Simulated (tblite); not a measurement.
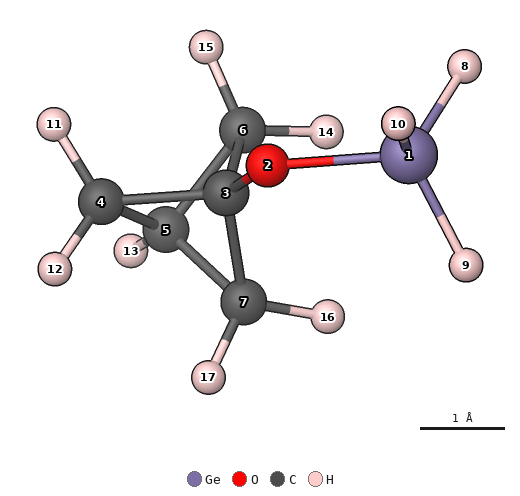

**Figure 1.** The structure as given in the input (ball-and-stick view, seen at a tilt; atoms are numbered from 1 in the order of the input). Sticks mark near contacts. Bond lengths as drawn: C–C 1.54 Å, C–H 1.08 to 1.09 Å, C–O 1.37 Å, Ge–H 1.49 to 1.50 Å and Ge–O 1.75 Å.

# Frequency calculation, with input and output: C₅H₁₀GeO

The run: frequency calculation of C₅H₁₀GeO. Method and program: GFN2-xTB harmonic vibrations, gas phase (tblite 0.8.0).

**Input**
```
{"job": {"kind": "ir", "xc": "GFN2-xTB", "basis": "xTB"}, "charge": 0, "multiplicity": 1}
Ge     2.551372     0.505087    -0.590710
O      1.012021     1.092326    -0.001564
C     -0.120098     0.342648     0.197763
C     -1.465701     0.881101     0.716820
C     -1.670197    -0.626547     0.481568
C     -0.918808    -0.456735    -0.848365
C     -0.305331    -0.851831     1.151662
H      2.391494    -0.075612    -1.967655
H      3.100884    -0.535241     0.344435
H      3.333776     1.769849    -0.579464
H     -2.003157     1.561962     0.060973
H     -1.486083     1.229562     1.746804
H     -2.577410    -1.194302     0.645922
H     -0.430095    -1.340090    -1.258341
H     -1.414883     0.116768    -1.628222
H      0.230689    -1.764104     0.891751
H     -0.235473    -0.642811     2.216857
```

The first line tells a small driver script what to run in tblite; the rest is the geometry in Å.

Run as:
```bash
OMP_NUM_THREADS=1 python <driver script> task.json out
```

**What the program printed**
```
mode    cm-1     km/mol
  1      26.2      1.48
  2      93.1      0.66
  3     114.8      0.23
  4     300.0      6.70
  5     371.2      4.38
  6     465.0     49.00
  7     555.5     10.00
  8     560.7      5.96
  9     578.4     94.10
 10     622.8    121.19
 11     727.3    338.56
 12     771.1     51.63
 13     796.0    159.40
 14     827.9    157.99
 15     861.7      3.12
 16     864.4      4.09
 17     920.3      0.25
 18     941.1      0.00
 19     972.6      0.02
 20     994.3      0.73
 21     995.0      0.24
 22    1032.9     53.11
 23    1070.1      2.53
 24    1072.3      2.55
 25    1118.4      3.54
 26    1122.8      2.92
 27    1146.2      0.16
 28    1149.5      0.39
 29    1210.2      1.83
 30    1211.2      2.65
 31    1219.9      9.91
 32    1323.5    342.25
 33    1486.9      0.77
 34    1489.5      0.28
 35    1533.0     11.64
 36    1935.0    103.05
 37    1992.1    505.89
 38    2102.9    383.96
 39    2974.9      4.35
 40    2983.1    132.21
 41    3000.1     32.49
 42    3005.6      1.25
 43    3008.9    122.10
 44    3010.4     55.35
 45    3032.9     86.97
```

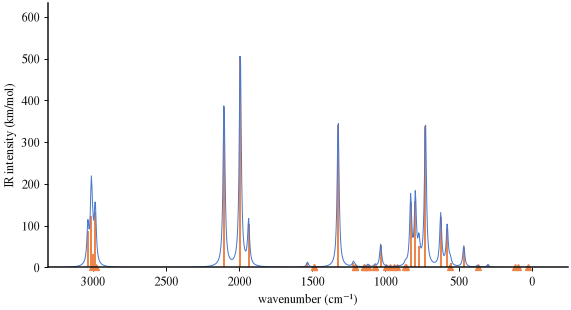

**Figure 2.** Harmonic infrared spectrum, unscaled: sticks (degenerate modes added up, dark ones marked on the axis) with a Lorentzian envelope of 16 cm⁻¹ full width, scaled to the tallest stick. 45 modes from 26 to 3033 cm⁻¹, none imaginary. The strongest line is at 1992 cm⁻¹ (506 km/mol).

**Summary**

```json
{"quantity": "outcome", "value": "converged"}
{"quantity": "total energy", "value": "−591.9975 eV"}
{"quantity": "zero-point energy", "value": "82.3310 kcal/mol"}
{"quantity": "hardware", "value": "1 CPU thread, shared host"}
{"quantity": "wall time", "value": "0.53 s"}
{"quantity": "peak memory", "value": "0.18 GiB"}
```

Hardware used: one thread of Arm Neoverse V1. The machine was shared with other jobs.
